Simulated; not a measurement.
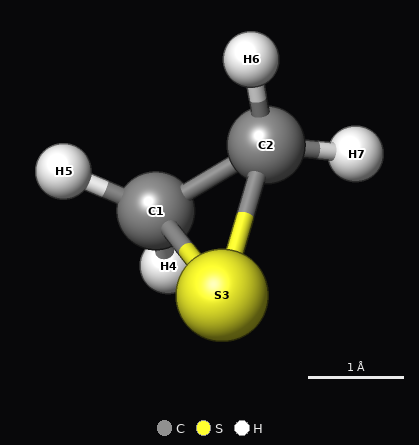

**Figure 1.** The structure (ball-and-stick view, seen at a tilt; atoms are numbered from 1 in the order of the input).

## Frequency calculation of C2H4S

The run: frequency calculation of C2H4S, SMILES C1CS1. Method and program: HF/3-21G, RHF.

The geometry was optimised with HF/3-21G. Figures and captions count atoms from 1; the log counts them from 0 in places.

Input:
```yaml
crystal:
  periodic: [false, false, false]
  atoms:
    - {symbol: C, position_ang: [-0.482094, 0.151511, -0.543304]}
    - {symbol: C, position_ang: [0.623163, -0.006441, 0.402705]}
    - {symbol: S, position_ang: [-0.954143, -0.981224, 0.950925]}
    - {symbol: H, position_ang: [-0.446555, -0.385275, -1.467857]}
    - {symbol: H, position_ang: [-1.026931, 1.072024, -0.546459]}
    - {symbol: H, position_ang: [0.853096, 0.803351, 1.062680]}
    - {symbol: H, position_ang: [1.433464, -0.653955, 0.141290]}
basis:
  gaussian: {orbitals: 3-21G.json}
hamiltonian: {xc: hf}
phonons: {temperatures: {t_min: 298.15, t_max: 298.15, t_step: 1}}
```

Hardware: 1 thread of Arm Neoverse V1, 24 GiB of memory available, shared host.

Launched with:
```bash
dft run in.yaml --threads 1 --pin off --max-ram 3480MiB --events-out events.jsonl --progress --plain --runs-dir runs
```

The program's output:
```
Functional definition: HF
  name "HF"
  exchange = exact_x
  correlation = 0
517 factors; integrals over basis functions are off by at most 5.5e-4 eV
mean field evaluation 1: about -12874.4541 eV, gradient 1.6e1 eV
mean field evaluation 2: about -12874.4481 eV, gradient 1.6e1 eV
mean field evaluation 4: about -12875.2441 eV, gradient 2.4e0 eV
mean field evaluation 8: about -12875.2609 eV, gradient 9.2e-3 eV
mean field -12875.26087000 eV, -473.1571098074 hartree, gradient 3.8e-5 eV, S^2 0.000000; 0 other end points of the search recorded, 0 dependent functions left out
the calculation of the forces begins
reference -12875.26087000 eV, -473.1571098074 hartree; 16, 16 occupied and 23, 23 virtual orbitals, 517 factors
these checks for a lower state are left out or cut short: stability, starts, cluster_reference, orbital_swaps, neighbouring_geometries, increment
517 factors; integrals over basis functions are off by at most 5.5e-4 eV
mean field evaluation 16: about -12875.2608 eV, gradient 1.5e-4 eV
mean field -12875.26075730 eV, -473.1571056657 hartree, gradient 2.1e-6 eV, S^2 0.000000; 0 other end points of the search recorded, 0 dependent functions left out
[... from here on the field's lines of each further geometry are left out, up to the last ...]
the calculation of the forces begins
reference -12875.26085248 eV, -473.1571091635 hartree; 16, 16 occupied and 23, 23 virtual orbitals, 517 factors
these checks for a lower state are left out or cut short: stability, starts, cluster_reference, orbital_swaps, neighbouring_geometries, increment
517 factors; integrals over basis functions are off by at most 5.5e-4 eV
mean field -12875.26085220 eV, -473.1571091531 hartree, gradient 2.3e-6 eV, S^2 0.000000; 0 other end points of the search recorded, 0 dependent functions left out
the calculation of the forces begins
reference -12875.26085220 eV, -473.1571091531 hartree; 16, 16 occupied and 23, 23 virtual orbitals, 517 factors
Total energy: -12875.26087000 eV, -473.1571098074 hartree
Atom 0 at    -0.482094     0.151511    -0.543304 Å, force     0.000341     0.000074     0.000149 eV/Å
Atom 1 at     0.623163    -0.006441     0.402705 Å, force    -0.000165     0.000107    -0.000325 eV/Å
Atom 2 at    -0.954143    -0.981224     0.950925 Å, force    -0.000277    -0.000285     0.000276 eV/Å
Atom 3 at    -0.446555    -0.385275    -1.467857 Å, force     0.000072    -0.000152    -0.000145 eV/Å
Atom 4 at    -1.026931     1.072024    -0.546459 Å, force    -0.000047     0.000193     0.000059 eV/Å
Atom 5 at     0.853096     0.803351     1.062680 Å, force    -0.000033     0.000193     0.000105 eV/Å
Atom 6 at     1.433464    -0.653955     0.141290 Å, force     0.000108    -0.000131    -0.000120 eV/Å
Dipole moment:     0.334786     0.344287    -0.333658 e Å
Vibrations: 537.49 610.96 914.80 927.69 981.71 1156.29 1181.25 1209.38 1327.53 1603.60 1634.37 3348.50 3354.43 3442.17 3461.28 cm⁻¹, zero-point energy 1.592668 eV
```

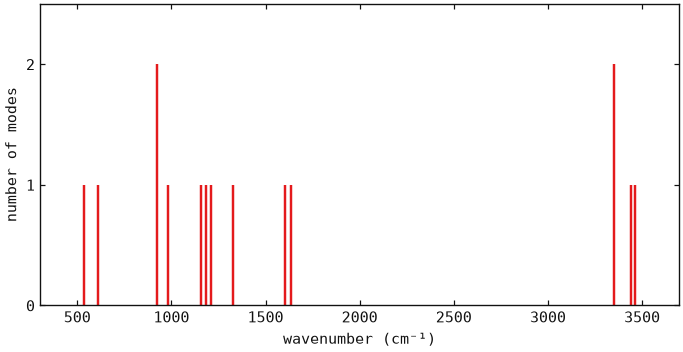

**Figure 2.** Harmonic vibrational wavenumbers from the force constants; neighbouring modes closer than 13 cm⁻¹ are counted in one stick. 15 modes from 537 to 3461 cm⁻¹, none imaginary.

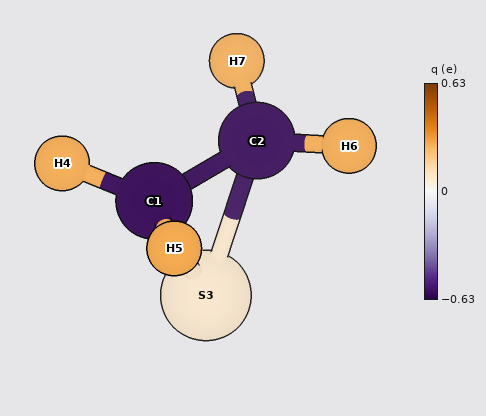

**Figure 3.** Mulliken charges, as the colour of each atom (ball-and-stick view, seen at a tilt; atoms are numbered from 1 in the order of the input). By element: C −0.60, S +0.09 and H +0.28 e.

Results in brief:

| quantity | value |
| --- | --- |
| outcome | converged |
| total energy | −473.157110 hartree |
| basis functions | 39 |
| largest force | 0.000 eV/Å |
| zero-point energy | 0.058529 hartree |
| dipole moment | 2.81 D |
| wavenumbers, lowest and highest | 537 and 3461 cm⁻¹ |
| wall time | 6 s |
| peak memory | 0.082 GiB |
